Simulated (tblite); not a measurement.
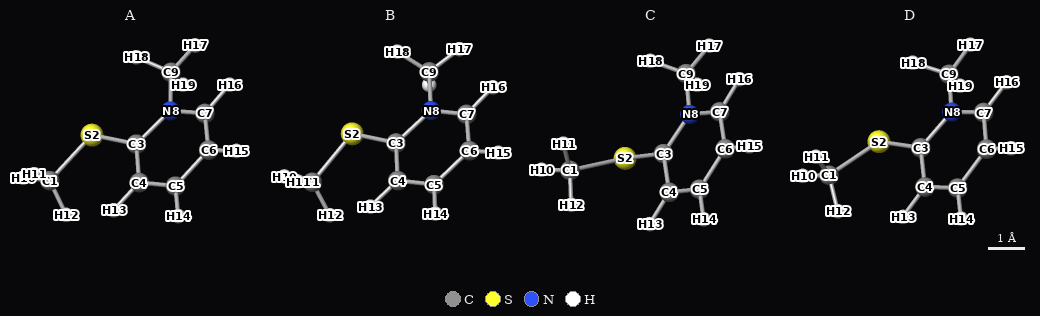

4 geometries from one relaxation of C7H10NS (charge +1), in shuffled order. The picture is a ball-and-stick view, seen from a free direction.

Method: GFN2-xTB geometry optimisation, gas phase in tblite 0.8.0. 

Order the frames from highest to lowest energy.

C, D, A, B. They are steps 0, 24, 42, 100, at +39.8 kJ/mol, +14.8 kJ/mol, +4.38 kJ/mol relative to the last. H11 moves most after the best rigid fit: 1.10 Å. By element the largest moves are H 1.10 Å, S 0.92 Å, C 0.55 Å, N 0.13 Å. Among the contacts that change: N8–C9 1.485 → 1.443 Å, S2–C3 1.775 → 1.734 Å, C1–S2 1.827 → 1.808 Å, C3–C4 1.416 → 1.399 Å. Among the angles between lasting bonds that change: S2–C3–N8 122.0° → 116.2°, S2–C3–C4 119.5° → 124.8°, H18–C9–H19 112.5° → 107.9°. Among other motions, torsion angles change about S2–C3 by about 60°. After 100 geometry steps the energy has fallen by 39.8 kJ/mol.

The GFN2-xTB geometry optimisation behind this (19 atoms in its input) needed 0.63 s on one thread of Arm Neoverse V2, with a peak memory of 0.18 GiB. The host was shared with other jobs, which can slow a run.
